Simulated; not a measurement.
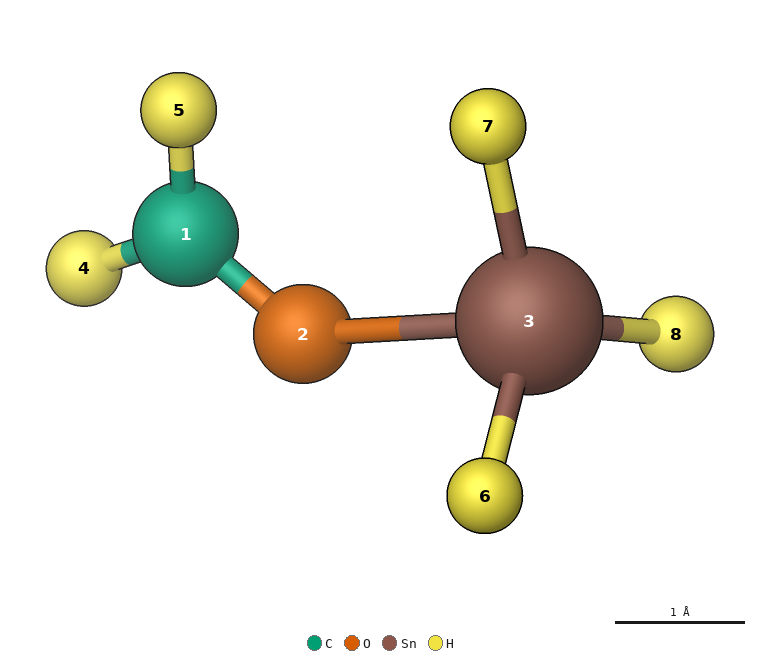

Orthographic view with a scale bar. State: charge +1, singlet. The geometry was computed by an optimisation with PBE0-D4/def2-TZVP. No frequency run is at hand to confirm it as a minimum.

Write Cartesian coordinates in Å in the frame of the picture: x to the right, y up, z towards the viewer, origin at the mean of the atomic positions.

```xyz
8
CH5OSn
C   -1.41   0.35  -0.78
O   -0.49  -0.44  -0.60
Sn   1.27  -0.34   0.69
H   -2.20   0.07  -1.48
H   -1.46   1.31  -0.25
H    0.93  -1.70   1.61
H    0.95   1.18   1.36
H    2.42  -0.44  -0.54
```

The PBE0-D4/def2-TZVP relaxation behind this (8 atoms in its input) took 25 s of wall time on 2 threads of Arm Neoverse V1. The host was shared with other jobs. The program was a development build.
